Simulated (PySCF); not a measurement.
Consider C5H10SSi (SMILES S[C@]12C[SiH2][C@H](C1)C2).

```yaml
atoms:
  - { symbol: S, position_ang: [2.3950, -0.8456, -0.8583] }
  - { symbol: C, position_ang: [0.7527, -0.2577, -0.3135] }
  - { symbol: C, position_ang: [-0.0473, -1.2803, 0.4835] }
  - { symbol: Si, position_ang: [-1.6387, -0.2541, 0.7794] }
  - { symbol: C, position_ang: [-0.7677, 1.1273, -0.1992] }
  - { symbol: C, position_ang: [-0.1801, 0.3245, -1.3755] }
  - { symbol: C, position_ang: [0.6431, 1.0839, 0.4168] }
  - { symbol: H, position_ang: [2.8703, -1.0132, 0.3742] }
  - { symbol: H, position_ang: [-0.1973, -2.1886, -0.0990] }
  - { symbol: H, position_ang: [0.4809, -1.5621, 1.3950] }
  - { symbol: H, position_ang: [-1.8600, 0.0854, 2.1837] }
  - { symbol: H, position_ang: [-2.8204, -0.7863, 0.1062] }
  - { symbol: H, position_ang: [-1.2187, 2.0942, -0.4012] }
  - { symbol: H, position_ang: [0.3505, 0.9535, -2.0895] }
  - { symbol: H, position_ang: [-0.8207, -0.3754, -1.9102] }
  - { symbol: H, position_ang: [0.7441, 1.0683, 1.5019] }
  - { symbol: H, position_ang: [1.3071, 1.8379, -0.0042] }
```

Geometry: GFN2-xTB.

Level of theory: PBE0/pcSseg-1, SCF density, gas phase, non-relativistic (PySCF 2.14.0).

What can the converged electron density and electron localisation function tell about the bonding?

C–C (1.52 Å): ρ is about 1.6 e/Å³ halfway; the ELF peaks at about 0.95 between the atoms (a shared electron pair).
C–S (1.83 Å): ρ is about 1.2 e/Å³ halfway; the ELF peaks at about 0.90 between the atoms (localised, covalent bonding).
C–Si (1.90 Å): ρ at the midpoint is about 0.91 e/Å³; the ELF peaks at about 0.95 between the atoms: localised, covalent bonding.
C–H (1.09 Å): the density is about 2 e/Å³ at the midpoint; the ELF climbs to about 1 towards the hydrogen, as it does in any bond to H; a covalent bond by its length.

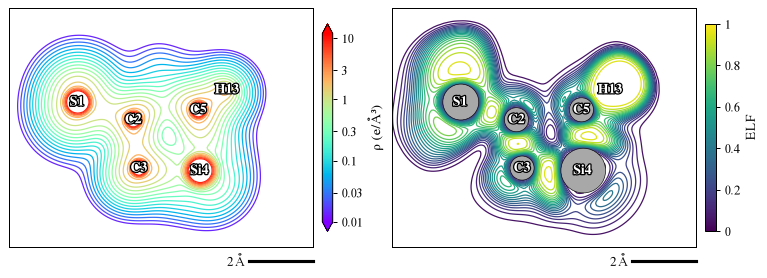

Computed electron density and electron localisation function on the plane of atoms Si4, C5 and H13, in this order. Grey discs cover the atomic cores in the ELF map. 

The PBE0/pcSseg-1 NMR shielding run behind this (17 atoms in its input) needed 66 s of wall time on one thread of Arm Neoverse N1, with a peak memory of 0.84 GiB. The host was shared with other jobs.
